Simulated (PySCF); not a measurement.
Run report: MoF$_{6}$, single-point calculation

The run: single-point calculation of MoF$_{6}$ (molybdenum hexafluoride), multiplicity 3. Method and program: SVWN5/def2-SVP, UKS, core potentials def2-svp (PySCF 2.14.0).

The geometry is that of the parent species in another charge or spin state. The geometry comes from this level: GFN2-xTB.

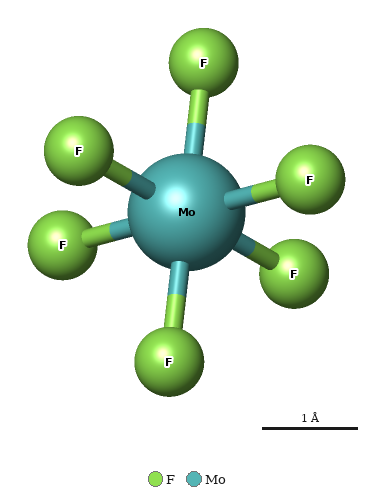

Figure 1. The input geometry (ball-and-stick view, seen at a tilt). Sticks mark near contacts.

The input (run.py)
```python
from pyscf import gto, dft

system = gto.M(
    atom='''
F       -0.884240      -0.039360       1.493290
Mo       0.000210      -0.000270      -0.000380
F        1.355700      -0.751600       0.782620
F       -0.627890      -1.565450      -0.414620
F       -1.356700       0.751510      -0.780870
F        0.627970       1.565350       0.414200
F        0.884940       0.039810      -1.494230
''',
    verbose=3,
    max_memory=1860,
    basis='def2-svp',
    spin=2,
    ecp={'Mo': 'def2-svp'},
)

mf = dft.UKS(system, xc='svwn')
mf.grids.level = 5
mf.conv_tol = 1e-10
mf.kernel()
if not mf.converged:
    mf = mf.newton().run(mf.mo_coeff, mf.mo_occ)

e_tot = mf.e_tot
print('E(%s) = %.9f' % ('SVWN5', e_tot))
```

Run on 1 thread of Arm Neoverse V2, 24 GiB of memory available, shared host.

Run as:
```bash
OMP_NUM_THREADS=1 python run.py
```

Output
```
[file] SyntaxWarning: invalid escape sequence '\W'
  S = {(paw_set(r)[0], bool(re.search(r"spin_orbit\W+true|paw_fr", str((r.get("files") or {}).get("input") or "")) or re.search("(?i)spin.orbit\W+(value\W+)?(true|yes)|value\W+spin-orbit", json.dumps(r.get("inputs"), default=str)))) for r in records}

WARN: HOMO -0.359660199582487 >= LUMO -0.673753899665641

WARN: HOMO -0.234690041501051 >= LUMO -0.254514857334732

WARN: HOMO -0.128219707038972 >= LUMO -0.309591818360567

WARN: HOMO -0.1440296770461 >= LUMO -0.360388657375778

WARN: HOMO -0.17104021025167 >= LUMO -0.381906342721039

WARN: HOMO -0.17388832348126 >= LUMO -0.387472493836036

WARN: HOMO -0.16421691396207 >= LUMO -0.388232586733715

WARN: HOMO -0.163851275769952 >= LUMO -0.387737009067224

WARN: HOMO -0.165775505793049 >= LUMO -0.388969794652801

WARN: HOMO -0.165183210823464 >= LUMO -0.3884990192977

WARN: HOMO -0.163932785568201 >= LUMO -0.389464248914459

WARN: HOMO -0.163199858745795 >= LUMO -0.387324439401676

WARN: HOMO -0.163770789005841 >= LUMO -0.387478197025212

WARN: HOMO -0.163676295102517 >= LUMO -0.387707147450968

WARN: HOMO -0.159562955269378 >= LUMO -0.388258977721056

WARN: HOMO -0.161450640684788 >= LUMO -0.387744581786678

WARN: HOMO -0.162224224346007 >= LUMO -0.387651191297599

WARN: HOMO -0.162557254775222 >= LUMO -0.387550664546012

WARN: HOMO -0.162481987360189 >= LUMO -0.387075459988899

WARN: HOMO -0.163260040599097 >= LUMO -0.384439438392345

WARN: HOMO -0.16244261799809 >= LUMO -0.386973857440432

WARN: HOMO -0.161234821440245 >= LUMO -0.387583708798531

WARN: HOMO -0.163097465422509 >= LUMO -0.386144823424395

WARN: HOMO -0.165480110934895 >= LUMO -0.387713675406566

WARN: HOMO -0.16543438513573 >= LUMO -0.388494848394253

WARN: HOMO -0.165168467829525 >= LUMO -0.38628129921895

WARN: HOMO -0.164483666944277 >= LUMO -0.3885629967909

WARN: HOMO -0.165411669834121 >= LUMO -0.388425829621149

WARN: HOMO -0.163569082615427 >= LUMO -0.385777663180105

WARN: HOMO -0.164045744619883 >= LUMO -0.389241770423481

WARN: HOMO -0.163462968188432 >= LUMO -0.389414241165564

WARN: HOMO -0.163811126647495 >= LUMO -0.38943800769997

WARN: HOMO -0.164501896827322 >= LUMO -0.389418655648129

WARN: HOMO -0.164292721164652 >= LUMO -0.388938214113036

WARN: HOMO -0.164396349251432 >= LUMO -0.389141211873691

WARN: HOMO -0.164845729864831 >= LUMO -0.389214701722814

WARN: HOMO -0.164738824472595 >= LUMO -0.389259451734718

WARN: HOMO -0.164415901391531 >= LUMO -0.389299623642044

WARN: HOMO -0.164320591262962 >= LUMO -0.389353443553298

WARN: HOMO -0.164367617641572 >= LUMO -0.389405762080747

WARN: HOMO -0.164573973568012 >= LUMO -0.388902896620964

WARN: HOMO -0.164353929976947 >= LUMO -0.389425343282695

WARN: HOMO -0.164108935035644 >= LUMO -0.389460544831411

WARN: HOMO -0.16406838487043 >= LUMO -0.389523631612926

WARN: HOMO -0.165039027104992 >= LUMO -0.388878545866607

WARN: HOMO -0.164830899051235 >= LUMO -0.389205787134501

WARN: HOMO -0.164605502742322 >= LUMO -0.38921294337941

WARN: HOMO -0.164591860613478 >= LUMO -0.3893226136283

WARN: HOMO -0.164410489993547 >= LUMO -0.389389335812505

WARN: HOMO -0.164423027122575 >= LUMO -0.38939899700105

SCF not converged.
SCF energy = -662.929671959615 after 50 cycles  <S^2> = 2.0017038  2S+1 = 3.0011357

WARN: HOMO -0.169530545029502 >= LUMO -0.38257239065371

WARN: HOMO -0.166788062236034 > LUMO -0.3930976817782932 was found in the canonicalized orbitals.

converged SCF energy = -662.930449732247  <S^2> = 2.0022321  2S+1 = 3.0014877
E(SVWN5) = -662.930449732
```

Key numbers

| quantity | value |
| --- | --- |
| outcome | converged |
| total energy | −662.930450 hartree |
| basis functions | 115 |
| ⟨S²⟩ | 2.002 |
| dipole moment | 0.00 D |
| wall time | 4.3 min |
| peak memory | 0.47 GiB |

Remarks

Further notes kept with the run: occupied level above an empty one.
